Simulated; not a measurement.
**CS₂Si (SMILES S=C=[Si]=S): density, localisation and related maps**

```yaml
atoms:
  - { symbol: C, position_ang: [0.6391, -2.4948, 1.3343] }
  - { symbol: S, position_ang: [-0.1875, -3.5271, 2.1701] }
  - { symbol: S, position_ang: [2.2747, -0.2135, -0.5048] }
  - { symbol: Si, position_ang: [0.5469, -0.9872, 0.1391] }
```

Geometry: PBE-D3(BJ)/def2-SVP.

The calculation used isolated molecule in a Gaussian basis; Kohn-Sham density functional theory, functional PBE0.

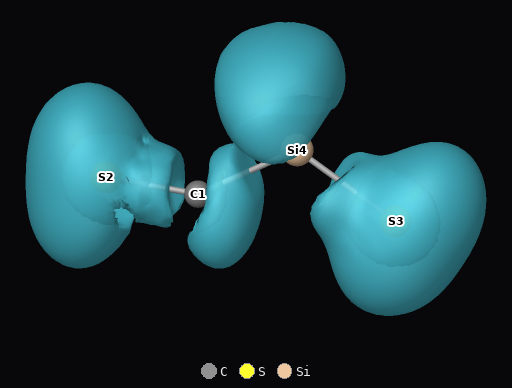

Figure 1. Isosurface of the electron localisation function at 0.75 (cyan), seen at a tilt. Core shells and regions of very low density are left out.

Identify the bonds, lone pairs and shells in this picture.

The surface consists of one region on C in which the atom's valence shell and bonds are merged, two regions on S in which the atom's valence shell and bonds are merged and one lobe on Si, pointing away from the bonds (lone pairs). Along the contacts the grid gives the following. C–S (1.56 Å): the ELF peaks at about 0.90 between the atoms (localised, covalent bonding). C–Si (1.93 Å): the ELF peaks at about 0.95 between the atoms: a covalent bond.

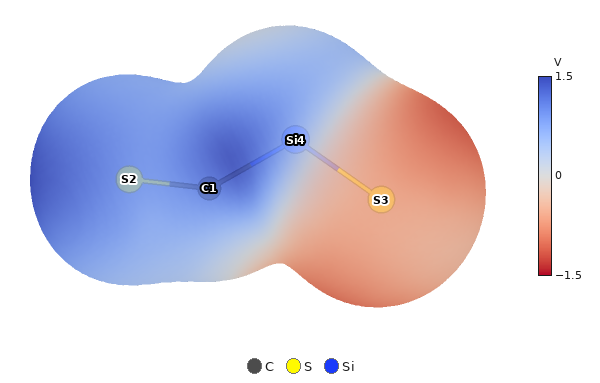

Figure 2. The molecular electrostatic potential painted on the density surface at 0.002 e/bohr³, seen at a tilt; red is negative and blue positive.

Describe the electrostatic potential map.

The most negative region (about −1.1 V, or −25 kcal/mol for a unit charge) lies over S3, the most positive (about +1.5 V, or +35 kcal/mol for a unit charge) over S2 and Si4.

How polar is the molecule by this calculation?

Its dipole moment is 4.21 D.

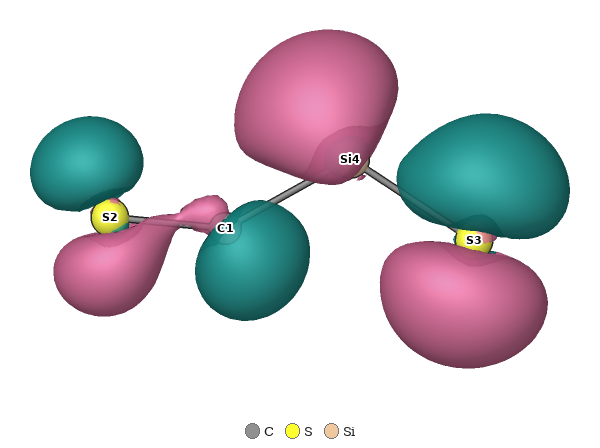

Figure 3. The HOMO at ±0.1 Å⁻³ᐟ² (teal and pink are the two phases), seen across its widest extent.

Describe this orbital and give its energy.

Its weight (Hirshfeld) is mainly on S3 (about 45 %), Si4 (about 30 %), C1 (about 15 %) and S2 (about 15 %); it is symmetric in the molecular plane (an in-plane orbital: σ, lone-pair or in-plane π type). Its energy is −6.47 eV.

The run behind this (4 atoms in its input) needed 7.8 s on one thread of Arm Neoverse V2. Command: `dft run input.yaml --threads 1 --pin off --max-ram 2610MiB --events-out events.jsonl --progress --plain --runs-dir runs`. The host was shared, so the time is rough. The program was a development build.
